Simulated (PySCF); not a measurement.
## Excited-state calculation of C5H7N

The run: excited-state calculation of C5H7N, SMILES NCC=C1C=C1. Method and program: TDDFT PBE0/def2-SVPD, vertical, gas phase, core orbitals frozen in the response (PySCF 2.14.0).

The geometry comes from this level: GFN2-xTB.

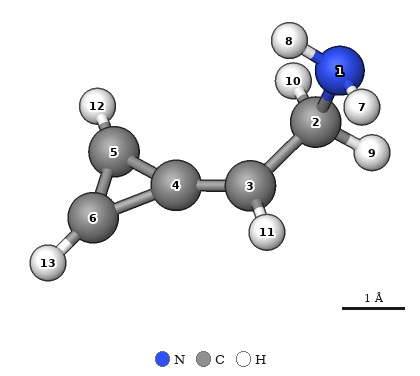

*The structure as given in the input (ball-and-stick view, seen at a tilt; atoms are numbered from 1 in the order of the input).*

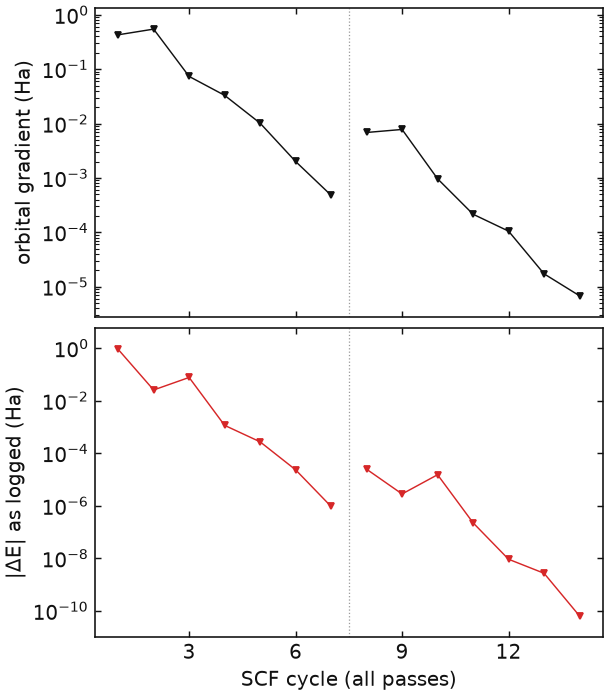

*Convergence of the self-consistent field: orbital gradient and size of the energy change against the SCF cycle. The dotted line marks the change from a coarse to the final integration grid.*

The first 7 cycles use a coarse grid, the final grid takes over at cycle 8, and the field converges after 14 cycles in all.

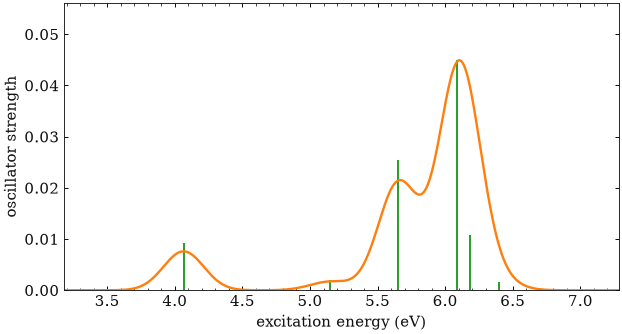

*Computed excitations as sticks (degenerate states added up, dark ones marked on the axis), with a Gaussian envelope of 0.35 eV full width at half maximum, scaled to the tallest.*

Of the 6 states the lowest lies at 4.06 eV (f = 0.009); the strongest line is at 6.09 eV, or 204 nm (f = 0.045).

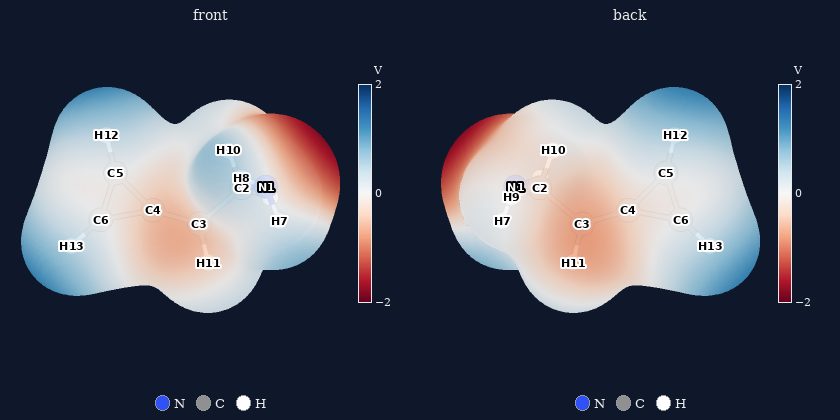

*The molecular electrostatic potential painted on the density surface at 0.001 e/bohr³, seen at a tilt and from behind; the colour scale runs from red (negative) to blue (positive).*

Its dipole moment is 2.90 D.

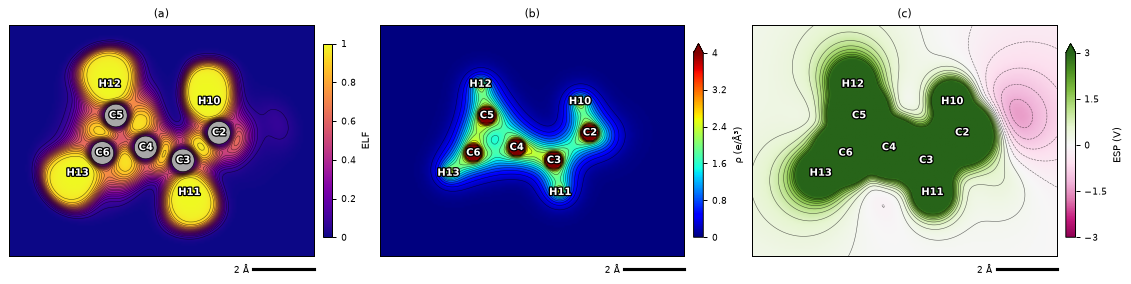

*(a) electron localisation function; (b) total electron density; (c) electrostatic potential on the plane of atoms C4, C6 and C5. Grey discs, where drawn, cover atomic cores.*

Atoms in the plane: C and H. C–C (1.31 Å): ρ is about 2.3 e/Å³ halfway; the ELF peaks at about 0.90 between the atoms (a double or triple bond). C–C (1.45 Å): ρ is about 1.7 e/Å³ halfway; the ELF peaks at about 0.80 between the atoms, which marks a covalent bond. C–C (1.51 Å): ρ at the midpoint is about 1.7 e/Å³; the ELF peaks at about 0.95 between the atoms, which marks localised, shared-pair bonding.

The input and output of the run follow.

Input file
```
{"job": {"kind": "uv", "xc": "PBE0", "basis": "def2-SVPD", "nstates": 6, "ntriplets": 2}, "charge": 0, "multiplicity": 1}
N     -2.332994     0.123232     0.465402
C     -1.268472    -0.566382    -0.257338
C     -0.109664     0.317066    -0.647662
C      1.105154     0.162582    -0.178506
C      2.094304    -0.539907     0.619077
C      2.510031     0.512255    -0.066290
H     -2.698384     0.879440    -0.105705
H     -1.958782     0.539444     1.312854
H     -1.724189    -1.000995    -1.153806
H     -0.912733    -1.381266     0.378076
H     -0.333967     1.134262    -1.321342
H      2.319482    -1.338618     1.283634
H      3.305827     1.159373    -0.346121
```

The first line tells a small driver script what to run in PySCF; the rest is the geometry in Å.

Run as:
```bash
OMP_NUM_THREADS=1 python <driver script> task.json out
```

Log
```
coarse grid: 10832 points
cycle   1  E = -248.8143161403  dE =  9.061e-01  |g| = 4.282e-01  |ddm| = 6.625e+00
cycle   2  E = -248.7887143686  dE =  2.560e-02  |g| = 5.451e-01  |ddm| = 3.392e+00
cycle   3  E = -248.8655723339  dE = -7.686e-02  |g| = 7.358e-02  |ddm| = 1.999e+00
cycle   4  E = -248.8667248739  dE = -1.153e-03  |g| = 3.304e-02  |ddm| = 2.021e-01
cycle   5  E = -248.8669966933  dE = -2.718e-04  |g| = 1.017e-02  |ddm| = 7.125e-02
cycle   6  E = -248.8670200804  dE = -2.339e-05  |g| = 2.009e-03  |ddm| = 1.999e-02
cycle   7  E = -248.8670210203  dE = -9.399e-07  |g| = 4.808e-04  |ddm| = 6.179e-03
final grid: 104640 points
cycle   8  E = -248.9008270995  dE = -2.465e-05  |g| = 6.855e-03  |ddm| = 9.009e-02
cycle   9  E = -248.9008242898  dE =  2.810e-06  |g| = 7.792e-03  |ddm| = 4.135e-02
cycle  10  E = -248.9008394764  dE = -1.519e-05  |g| = 9.655e-04  |ddm| = 2.114e-02
cycle  11  E = -248.9008397011  dE = -2.247e-07  |g| = 2.153e-04  |ddm| = 2.337e-03
cycle  12  E = -248.9008397103  dE = -9.188e-09  |g| = 1.052e-04  |ddm| = 5.047e-04
cycle  13  E = -248.9008397130  dE = -2.688e-09  |g| = 1.727e-05  |ddm| = 1.883e-04
cycle  14  E = -248.9008397130  dE = -6.355e-11  |g| = 6.813e-06  |ddm| = 7.750e-05
converged SCF energy = -248.9008397130

Static polarisability (au): isotropic 68.281, principal 49.625 61.573 93.645

Singlet excitations
state   eV       nm        f      main configurations
  1   4.0649    305.0   0.00927   H->L 0.98
  2   5.1482    240.8   0.00205   H-1->L 0.95
  3   5.6540    219.3   0.02553   H->L+1 0.93
  4   6.0905    203.6   0.04493   H->L+2 0.85
  5   6.1802    200.6   0.01086   H->L+3 0.90
  6   6.3967    193.8   0.00168   H-2->L 0.87

Triplet excitations (Tamm-Dancoff, eV): 3.0930 4.6738
```

Results in brief

```csv
quantity,value
outcome,converged
total energy,−248.900840 hartree
HOMO,−5.87 eV
LUMO,−0.69 eV
dipole moment,2.90 D
mean polarisability,68.28 a.u.
lowest singlet excitation,4.06 eV
hardware,"1 CPU thread, shared host"
wall time,9.6 s
peak memory,0.73 GiB
```

Hardware: one thread of AMD EPYC 9R45. The machine was shared with other jobs.
